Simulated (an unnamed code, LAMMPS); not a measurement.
# Ca2+ PF6- in sulfolane and 1,3-dioxolane at 350 K (197 atoms): a short ab initio trajectory, part 3 of 3

Wanted: a short trajectory of Ca2+ PF6- in sulfolane and 1,3-dioxolane at 350 K (197 atoms) with its pair distributions.

unnamed code; Kohn-Sham DFT, PBEsol, PAW (set soft_2), plane waves.

The cell: 22 O, 4 S, 37 C, 74 H, 8 P, 48 F and 4 Ca. The network of contacts between molecules at the start is that of the classical potential that made the cell. The functional has no dispersion term. The density was typed from a rule of thumb and may lie off the real one at this temperature. Sampling is at Γ alone, for a cell whose shortest periodic width is 13 Å.

So far. Step 4 (Dynamics started at 350 K): Over the second half of 35 fs the temperature averages 407 K with swings of 15 K r.m.s. The conserved energy stays within 0.080 meV/atom, peak to peak. From first frame to last H has the largest mean square displacement, 0.14 Å² at the end; the farthest move is 0.80 Å. The mean temperature of 407 K lies well off the 350 K of the input, so the thermostat hasn't yet brought the run to equilibrium. The run spans 0.04 ps, too short for its means to be equilibrium values.

### Step 6. Single point at the last frame

The last frame is solved again with fuller output, to read the electronic structure of a thermally displaced geometry.

Input file input.yaml:

```yaml
crystal:
  lattice:
    - [13.2945, 0.0, 0.0]
    - [0.0, 13.2945, 0.0]
    - [0.0, 0.0, 13.2945]
  atoms:
    - { symbol: O, position: [0.06022, 0.59706, 0.79576] }
    - { symbol: S, position: [0.07006, 0.53068, 0.8813] }
    - { symbol: O, position: [0.13739, 0.44653, 0.87591] }
    - { symbol: C, position: [0.08314, 0.60039, 0.00092] }
    - { symbol: C, position: [0.9815, 0.5918, 0.05196] }
    - { symbol: C, position: [0.90179, 0.56889, 0.97305] }
    - { symbol: C, position: [0.9437, 0.48206, 0.91297] }
    - { symbol: H, position: [0.09894, 0.6769, 0.97537] }
    - { symbol: H, position: [0.13952, 0.56239, 0.04814] }
    - { symbol: H, position: [0.96794, 0.66247, 0.0868] }
    - { symbol: H, position: [0.9848, 0.52667, 0.09564] }
    - { symbol: H, position: [0.89399, 0.63304, 0.91498] }
    - { symbol: H, position: [0.83565, 0.55387, 0.01698] }
    - { symbol: H, position: [0.96517, 0.41942, 0.96199] }
    - { symbol: H, position: [0.89961, 0.45527, 0.84653] }
    - { symbol: O, position: [0.67164, 0.22874, 0.33164] }
    - { symbol: S, position: [0.75969, 0.22546, 0.40212] }
    - { symbol: O, position: [0.80007, 0.32028, 0.43291] }
    - { symbol: C, position: [0.72984, 0.15457, 0.51417] }
    - { symbol: C, position: [0.81129, 0.07171, 0.50294] }
    - { symbol: C, position: [0.83175, 0.04059, 0.39752] }
    - { symbol: C, position: [0.85008, 0.13634, 0.34419] }
    - { symbol: H, position: [0.65521, 0.11828, 0.50752] }
    - { symbol: H, position: [0.75119, 0.20195, 0.57668] }
    - { symbol: H, position: [0.79971, 0.01039, 0.56308] }
    - { symbol: H, position: [0.87439, 0.11109, 0.53481] }
    - { symbol: H, position: [0.76654, 0.00179, 0.36123] }
    - { symbol: H, position: [0.89289, 0.98572, 0.39093] }
    - { symbol: H, position: [0.92361, 0.17526, 0.3619] }
    - { symbol: H, position: [0.83335, 0.14465, 0.25848] }
    - { symbol: O, position: [0.76952, 0.61294, 0.60962] }
    - { symbol: S, position: [0.84046, 0.64619, 0.5374] }
    [... 159 atom lines left out ...]
    - { symbol: F, position: [0.81529, 0.81884, 0.71186] }
    - { symbol: F, position: [0.81443, 0.92993, 0.82453] }
    - { symbol: Ca, position: [0.10757, 0.68988, 0.64377] }
    - { symbol: Ca, position: [0.25756, 0.35693, 0.80337] }
    - { symbol: Ca, position: [0.71724, 0.84256, 0.94709] }
    - { symbol: Ca, position: [0.56886, 0.28698, 0.20044] }
kpoints:
  mp_grid: { grid: [1, 1, 1] }
hamiltonian:
  xc: pbesol
scf:
  occupations: { method: fermi_dirac, width: 0.05 }
output:
  forces: true
  stress: true
  populations: true
  dos:
    method: { smearing: { sigma: 0.15 } }
    de: 0.1
    projected: { site_lists: { C: [C], Ca: [Ca], F: [F], H: [H], O: [O] } }
  eigenvalues: true
  write_density: true
  write_potential: true
  volumetric_format: npy
  elf: true
```

On the command line:

```
$ dft run input.yaml --threads 4 --pin off --max-ram 8192MiB --backend cpu --events-out ev --progress --plain --runs-dir out
```

Numbers of over 12 decimals in the logs are rounded to 6 here.

The log of the run:

```text
[...]
Crystal: 197 atoms, lattice volume = 2349.720 Å³
Basis set: ecut = 420 eV, 45961 PW (Γ), exchange–correlation on 180×180×180 points (8 copies of the dense FFT grid, shifted against one another)
Bands: 594, of which v1, the nominal top of the filled ones, is band 397 counted from 1 (396 counted from 0)
Symmetry: 1 space group operations
[...]
k-points: 1
[...]
SCF iter   1: F=—  HF=-77706.900122 eV  |F-HF|=—  |Δ(HF+E_count)|=         —  Δρ=1.04e-2  dr2=2.15e0  ethr=1.77e-3  ⟨swp⟩=8.0  Hψ=3519  notcnv=0  defer=145
[...]
SCF iter  11: F=-77706.240877 eV  HF=-77706.240877 eV  |F-HF|=2.79e-8  |Δ(HF+E_count)|=   8.89e-8  Δρ=1.37e-6  dr2=4.56e-8  ethr=1.26e-11  ⟨swp⟩=29.0  Hψ=6270  notcnv=0
SCF 1 converged in 11 iterations: F = -77706.240877 eV  dr2 = 4.56e-8
[...]
WARN: The input density's exchange-correlation potential varies sharply where the density is thin. Do not read a vacuum level from v_tot or v_xc, or from such a field of the output density. On a cell that repeats whose density bears no net charge and no dipole along the vacuum's axis use v_es (v_loc + v_h of the components); [...]
SCF converged after 11 iterations
Free energy (F): -77706.240877 eV
[...]
Internal energy: -77706.240877 eV  (E = F + TS)
E sigma→0 (E₀):  -77706.240877 eV
Fermi energy:    2.652883 eV
[...]
--- Forces (eV/Å), atoms counted from 1 ---
  atom   1  O      0.03170035     0.36823375    -0.50754039
  atom   2  S     -3.05578322     0.10475023     1.37124849
  atom   3  O      1.26241484    -1.05339295    -0.03250728
  atom   4  C      0.07423952    -0.50168524    -0.73297904
  atom   5  C      0.44634456     0.74969538    -2.51992786
  atom   6  C      0.95732575     1.14162570    -1.49006317
  atom   7  C      0.44570166     0.03885483    -0.33160935
  atom   8  H      0.41136736     0.19168590     0.23120726
  atom   9  H      0.41505354     0.35054799    -0.44363779
  atom  10  H     -0.44225422     0.74164756     1.11600076
  atom  11  H      0.03738765    -1.25159484     1.88885098
  atom  12  H     -0.37011713    -0.83583744     1.34243463
  atom  13  H     -0.90847718    -0.30318176    -0.21519197
  atom  14  H     -0.10886948    -0.17657073    -0.20567894
[...]
atom 196  Ca     0.09096783     0.17562437    -0.00709712
  atom 197  Ca    -0.30875211     0.38338957    -0.11514532
  max |Σ_I F_I| component: 2.57e-4 eV/Å
--- Stress (GPa, compression-positive) ---
        0.904147      -0.522303      -0.502903
       -0.522303       0.992042       0.132806
       -0.502902       0.132806       1.152804
  P = ⅓ Tr σ = 1.0163 GPa (10.163 kbar)
--- Band table (eV) ---
[...]
--- Löwdin populations: 197 sites ---
  site symbol       q [e]
     0      O      6.7606
     1      S      3.9407
     2      O      6.7969
[...]
196     Ca      8.2462
  spilling = 0.012823 (of n_electrons = 794.000000)
```

Elapsed: 2.3 min, on 4 threads of Arm Neoverse N1, shared host; peak memory 3.7 GiB.

The program notes that the exchange-correlation potential is rough where the density is thin.

Read from the output:

```
free energy                                      : -77706.2409 eV
free energy per atom                             : -394.4479 eV/atom
SCF cycles                                       : 11
pressure                                         : 1.016 GPa
r.m.s. force component                           : 1.005 eV/Å
longest force                                    : 5.306 eV/Å
Fermi energy                                     : 2.653 eV
gap (highest filled to lowest empty level) : 4.433 eV
spilling of the projection                       : 0.01282
```

Neighbours are counted within 1.34 Å (H-C), 2.00 Å (F-P), 3.10 Å (F-Ca), 1.85 Å (C-C), 1.73 Å (C-O), 2.21 Å (C-S), 3.02 Å (O-Ca), 1.93 Å (O-S), cutoffs set anew for this text.

Length of the force by element and coordination:

| element | coordination | atoms | mean length of the force (eV/Å) | spread | least | most |
| --- | --- | --- | --- | --- | --- | --- |
| C | all | 37 | 2.20 | 0.993 | 0.427 | 5.22 |
| Ca | all | 4 | 0.470 | 0.162 | 0.198 | 0.619 |
| Ca | 8 | 3 | 0.459 | 0.186 | 0.198 | 0.619 |
| Ca | 9 | 1 | 0.505 | 0 | 0.505 | 0.505 |
| F | all | 48 | 1.41 | 0.560 | 0.396 | 2.83 |
| F | 1 | 25 | 1.49 | 0.592 | 0.396 | 2.83 |
| F | 2 | 23 | 1.31 | 0.505 | 0.446 | 2.38 |
| H | all | 74 | 1.10 | 0.694 | 0.115 | 3.77 |
| O | all | 22 | 1.38 | 0.939 | 0.471 | 4.91 |
| O | 1 | 3 | 2.93 | 1.52 | 1.20 | 4.91 |
| O | 2 | 14 | 1.02 | 0.372 | 0.471 | 1.64 |
| O | 3 | 5 | 1.45 | 0.541 | 0.853 | 2.25 |
| P | all | 8 | 1.84 | 0.760 | 0.928 | 3.62 |
| S | all | 4 | 3.37 | 1.22 | 1.99 | 5.31 |

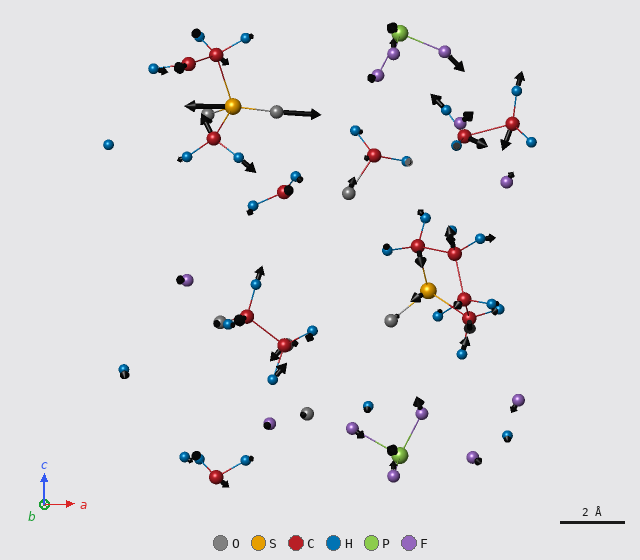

Forces as arrows; the longest in the cell is 5.31 eV/Å. Drawn is a slice 4 Å thick, seen along the normal of the ac plane. Bonds to atoms that aren't drawn are left out.

Löwdin charges by element and coordination (they lack the spilled electrons, 0.052 e an atom on average):

| element | coordination | atoms | mean charge (e) | spread | least | most |
| --- | --- | --- | --- | --- | --- | --- |
| C | all | 37 | -0.168 | 0.196 | -0.476 | 0.143 |
| Ca | all | 4 | 1.75 | 0.0029 | 1.75 | 1.75 |
| Ca | 8 | 3 | 1.75 | 0.0017 | 1.75 | 1.75 |
| Ca | 9 | 1 | 1.75 | 0 | 1.75 | 1.75 |
| F | all | 48 | -0.461 | 0.0356 | -0.543 | -0.408 |
| F | 1 | 25 | -0.438 | 0.0168 | -0.475 | -0.408 |
| F | 2 | 23 | -0.485 | 0.0346 | -0.543 | -0.425 |
| H | all | 74 | 0.207 | 0.0239 | 0.119 | 0.255 |
| O | all | 22 | -0.507 | 0.207 | -0.845 | -0.292 |
| O | 1 | 3 | -0.710 | 0.01 | -0.724 | -0.701 |
| O | 2 | 14 | -0.501 | 0.234 | -0.845 | -0.292 |
| O | 3 | 5 | -0.406 | 0.0145 | -0.427 | -0.386 |
| P | all | 8 | 2.39 | 0.0204 | 2.35 | 2.42 |
| S | all | 4 | 2.06 | 0.0143 | 2.04 | 2.08 |

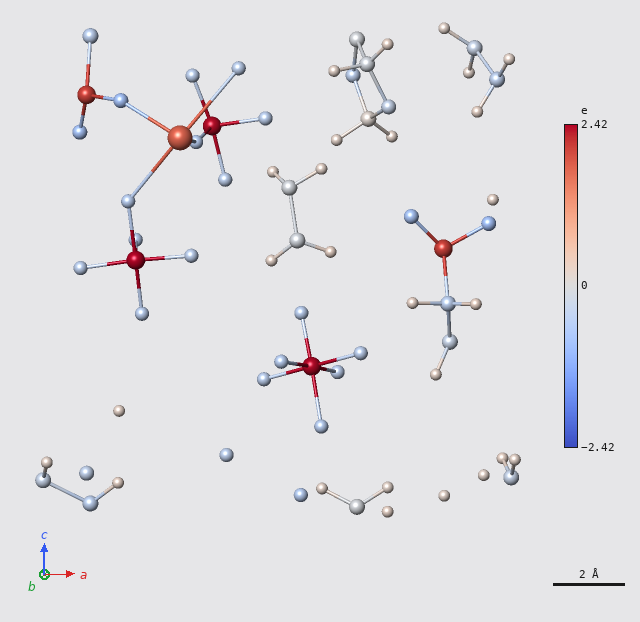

Atoms coloured by Löwdin charge. Drawn is a slice 4 Å thick, seen along the normal of the ac plane. Bonds to atoms that aren't drawn are left out.

Density of states as counts of states in windows of 1 eV (from the Fermi level), total and the larger projections:

| from (eV) | to (eV) | total | F p | C p | O p | H s | C s |
| --- | --- | --- | --- | --- | --- | --- | --- |
| -18 | -17 | 4.7 | 0.0 | 0.5 | 0.0 | 0.7 | 2.5 |
| -17 | -16 | 3.4 | 0.0 | 0.2 | 0.7 | 0.6 | 1.9 |
| -16 | -15 | 18.4 | 0.0 | 1.3 | 2.3 | 3.6 | 10.1 |
| -15 | -14 | 6.7 | 0.1 | 1.2 | 0.2 | 0.9 | 2.1 |
| -14 | -13 | 14.1 | 7.1 | 0.4 | 0.1 | 0.3 | 0.6 |
| -13 | -12 | 29.2 | 2.2 | 5.8 | 5.9 | 4.5 | 6.7 |
| -12 | -11 | 16.1 | 1.5 | 3.8 | 1.5 | 3.0 | 3.4 |
| -11 | -10 | 45.6 | 28.3 | 3.3 | 1.7 | 1.6 | 0.9 |
| -10 | -9 | 47.0 | 9.5 | 15.1 | 10.3 | 5.0 | 0.6 |
| -9 | -8 | 73.3 | 43.3 | 11.6 | 7.4 | 5.4 | 1.1 |
| -8 | -7 | 73.8 | 35.8 | 16.7 | 8.9 | 7.3 | 0.8 |
| -7 | -6 | 104.9 | 68.9 | 16.8 | 9.3 | 7.5 | 0.3 |
| -6 | -5 | 91.0 | 53.3 | 16.0 | 14.2 | 5.3 | 0.4 |
| -5 | -4 | 50.2 | 15.5 | 10.8 | 17.2 | 4.7 | 0.2 |
| -4 | -3 | 23.0 | 0.2 | 5.4 | 13.2 | 3.2 | 0.1 |
| -3 | -2 | 17.2 | 0.1 | 2.0 | 11.1 | 3.6 | 0.0 |
| -2 | 1 | 0.0 | 0.0 | 0.0 | 0.0 | 0.0 | 0.0 |
| 1 | 2 | 0.1 | 0.0 | 0.0 | 0.0 | 0.0 | 0.0 |
| 2 | 3 | 22.9 | 1.7 | 1.5 | 0.8 | 2.3 | 0.9 |
| 3 | 4 | 59.3 | 2.2 | 6.5 | 2.4 | 6.4 | 2.2 |
| 4 | 5 | 53.6 | 1.5 | 9.9 | 2.6 | 7.8 | 2.5 |

Between -26 and -18 eV lie 111 more states.

The stored curve holds about 729 of the 794 electrons; the rest, give or take the few that broadening carries across the Fermi level, lie in deeper levels below its range.

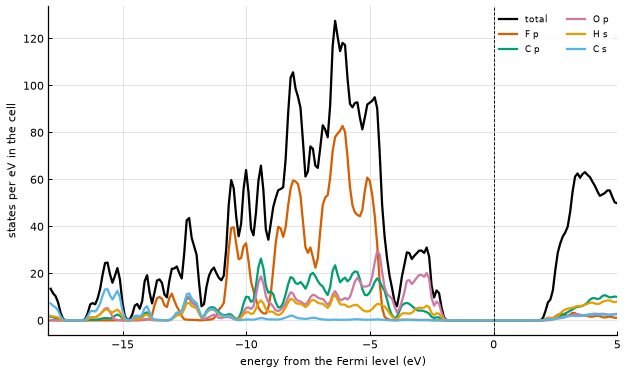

Total and projected density of states, with the broadening of the input.

Not all projections were asked for or kept, so they needn't add up to the total.

The levels nearest the highest filled one (over half full), pooled over k-points and spins:

| level less the highest filled one (eV) | occupation |
| --- | --- |
| -0.481 | 2 |
| -0.438 | 2 |
| -0.428 | 2 |
| -0.387 | 2 |
| -0.1 | 2 |
| 0 | 2 |
| 4.43 | 0 |
| 4.67 | 0 |
| 4.76 | 0 |
| 4.83 | 0 |
| 4.86 | 0 |
| 4.96 | 0 |

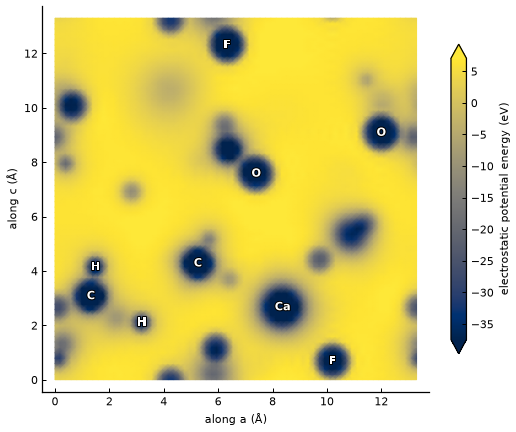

Electrostatic potential energy in the ac plane at fractional y = 0.272, with atoms of C and H and O and F and Ca within 0.2 Å of it. With pseudopotentials it is smooth inside the atoms' cores, unlike the true potential. The map starts off the cell's origin, so that atoms lie inside it.

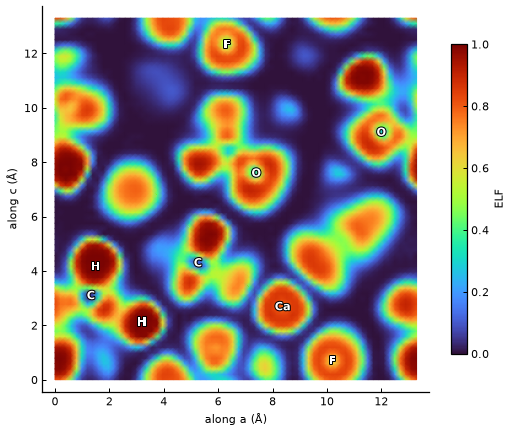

ELF in the ac plane at fractional y = 0.272, with atoms of C and H and O and F and Ca within 0.2 Å of it. It is the smooth field of the valence electrons, not physical close to the nuclei. The map starts off the cell's origin, so that atoms lie inside it.

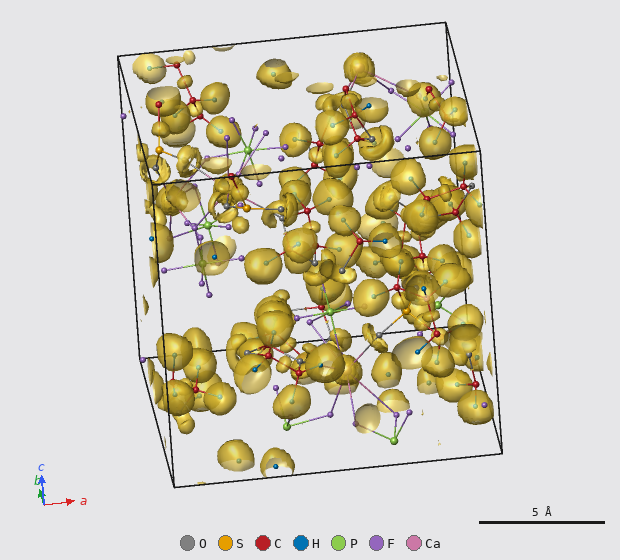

Surface of ELF = 0.85. Bonds to atoms that aren't drawn are left out.

Mean Löwdin charges: C -0.17, Ca +1.75, F -0.46, H +0.21, O -0.51, P +2.39 e (they miss 1.3 % of the electrons, so they add up to more than the cell's charge).

The surroundings of S47, which bears the longest force, nearest first, numbered as they follow in the input and with coordinates relative to it.

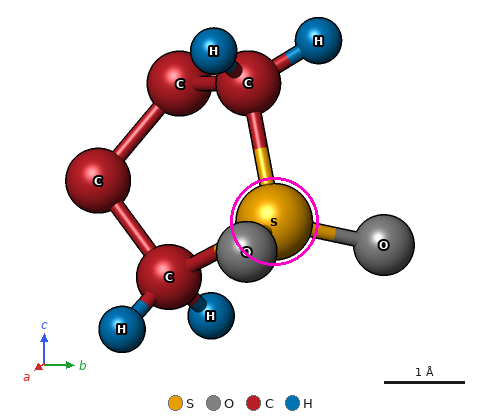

The atoms of the table, within 2.7 Å (arrows a, b, c point along x, y, z); some may hide others; the central atom is ringed.

| atom | x | y | z | distance (Å) | bonds | Löwdin charge (e) | Fx | Fy | Fz (eV/Å) |
| --- | --- | --- | --- | --- | --- | --- | --- | --- | --- |
| S47 | 0.00 | 0.00 | 0.00 | 0.00 | 4 | 2.06 | -5.25 | -0.76 | 0.14 |
| O48 | 1.37 | -0.05 | -0.18 | 1.38 | 1 | -0.70 | 4.90 | 0.02 | -0.35 |
| O46 | -0.70 | 1.26 | -0.36 | 1.49 | 2 | -0.83 | 0.11 | -0.31 | -0.40 |
| C49 | -0.56 | -0.46 | 1.67 | 1.82 | 4 | -0.48 | 0.95 | 0.09 | -0.76 |
| C52 | -0.71 | -1.53 | -0.87 | 1.89 | 4 | -0.46 | -1.14 | 0.89 | 2.34 |
| H54 | 0.35 | -0.70 | 2.21 | 2.35 | 1 | 0.22 | 0.44 | -0.31 | 0.17 |
| H60 | -1.53 | -1.16 | -1.48 | 2.42 | 1 | 0.23 | -0.62 | -0.01 | -0.23 |
| H53 | -1.03 | 0.34 | 2.17 | 2.43 | 1 | 0.25 | -0.39 | 1.47 | 0.40 |
| H59 | 0.04 | -1.96 | -1.44 | 2.43 | 1 | 0.25 | 1.72 | -0.33 | -1.50 |
| C50 | -1.50 | -1.57 | 1.48 | 2.63 | 4 | -0.29 | -1.54 | -2.21 | -0.37 |
| C51 | -1.04 | -2.52 | 0.28 | 2.74 | 4 | -0.30 | -4.04 | 3.30 | -0.15 |

The column of bonds counts only the pairs H-C within 1.34 Å, F-P within 2.00 Å, F-Ca within 3.10 Å, C-C within 1.85 Å, C-O within 1.73 Å, C-S within 2.21 Å, O-Ca within 3.02 Å, O-S within 1.93 Å; other neighbours, such as metal atoms beside each other in a compound, aren't counted, and periodic images can show an atom twice.

### Step 7. Summary of results

```json
{
 "mean temperature, second half": "407 K",
 "temperature swing, second half": "14.78 K",
 "mean pressure, second half": "-1.105 GPa",
 "slope of the conserved energy against time, by least squares": "-0.0859 meV/atom/ps",
 "free energy per atom": "-394.4479 eV/atom",
 "pressure": "1.016 GPa",
 "r.m.s. force component": "1.005 eV/Å",
 "gap (highest filled to lowest empty level)": "4.433 eV",
 "wall time of the 3 DFT runs": "54 min"
}
```

In words: Over the second half of 35 fs the temperature averages 407 K with swings of 15 K r.m.s. The conserved energy stays within 0.080 meV/atom, peak to peak. The mean temperature of 407 K lies well off the 350 K of the input, so the thermostat hasn't yet brought the run to equilibrium. The run spans 0.04 ps, too short for its means to be equilibrium values. Counting bonds as in the table, all C atoms have 4, 75 % of Ca atoms have 8, 52 % of F atoms have 1 and all H atoms have 1 bonded neighbour. Between filled and empty levels lie 4.43 eV (at Γ alone); a semilocal functional tends to put such gaps too low. In a disordered cell it changes from sample to sample and from frame to frame.

Caveats: The network of contacts between molecules at the start is that of the classical potential that made the cell; DFT moved the atoms only locally, and no bond changed. The pressure of a single frame lacks the kinetic term, about 0.47 GPa here.

[Logs are printed without paths, hosts, clocks, repeated set-up lines and the standing remarks that a program may print on its own settings, such as how far it seeks lower states.]

[Hosts, paths, dates, database ids (printed as entryN), source tags and the programs' standing remarks are cut or masked in the printed files.]
